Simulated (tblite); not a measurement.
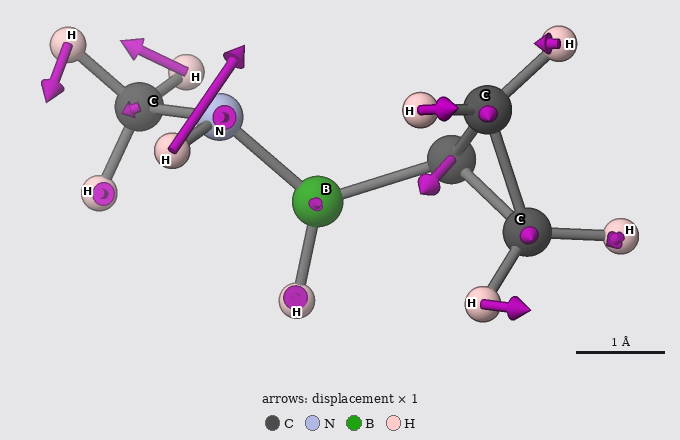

A relaxation of C₄H₉BN (multiplicity 2). The starting structure is drawn; purple arrows show the displacements, at their true length. The two geometries are superimposed by the best rigid fit.

A ball-and-stick model, seen from a free direction.

Method: GFN2-xTB geometry optimisation, gas phase (tblite 0.8.0). 

What happened in the run?

After 113 geometry steps the energy has fallen by 2.148 eV. An H atom moves most after the best rigid fit: 1.64 Å. Largest moves by element: H 1.64 Å, C 0.87 Å, N 0.48 Å, B 0.16 Å. Some distances before and after: B–C 1.598 → 1.490 Å, B–N 1.511 → 1.405 Å, C–C 1.533 → 1.467 Å, C–N 1.475 → 1.437 Å. Among the angles between lasting bonds that change: B–C–C 112.9° → 149.7°, B–C–C 112.3° → 148.3°, C–N–B 110.0° → 127.7°.

The GFN2-xTB geometry optimisation behind this (15 atoms in its input) took 0.45 s (wall time) on one thread of Arm Neoverse V2, with a peak memory of 0.17 GiB. The host was shared with other jobs.
